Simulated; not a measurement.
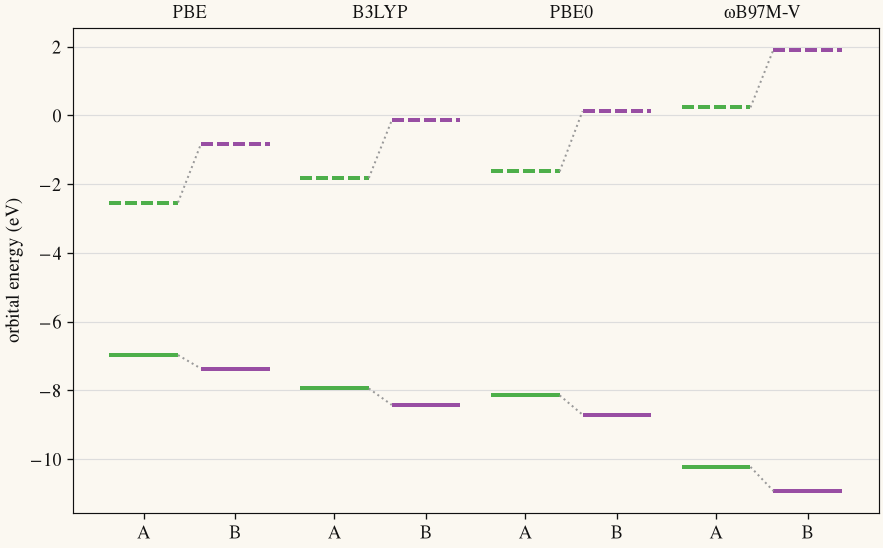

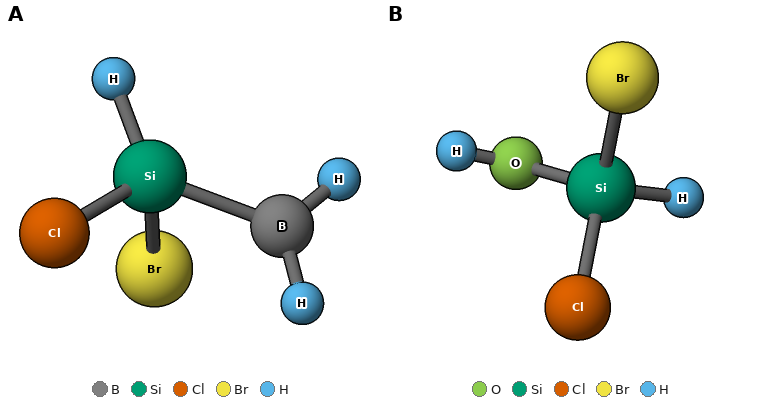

One change: A, BSiH₃BrCl (SMILES B[Si@H](Cl)Br), becomes B, SiH₂OBrCl (SMILES O[Si@H](Cl)Br). BH₂ on Si is replaced by OH. HOMO (solid) and LUMO (dashed) computed in def2-TZVPP at PBE0-D4/def2-TZVP geometries, both minima by their frequencies, gas phase. Empty levels above zero depend strongly on the basis.

What does the change do to HOMO and LUMO?

Answer. PBE: the HOMO falls by 0.39 eV, the LUMO rises by 1.70 eV, and the separation goes from 4.44 to 6.53 eV. B3LYP: the HOMO falls by 0.48 eV, the LUMO rises by 1.68 eV, and the separation goes from 6.12 to 8.28 eV. PBE0: the HOMO falls by 0.56 eV, the LUMO rises by 1.75 eV, and the separation goes from 6.52 to 8.83 eV. ωB97M-V: the HOMO falls by 0.70 eV, the LUMO rises by 1.68 eV, and the separation goes from 10.46 to 12.84 eV.

Do the functionals agree on the effect?

Answer. They agree on the direction for both levels; the HOMO shift lies between −0.70 and −0.39 eV and the LUMO shift between 1.68 and 1.75 eV, while the separations themselves differ by up to 6.3 eV between functionals.
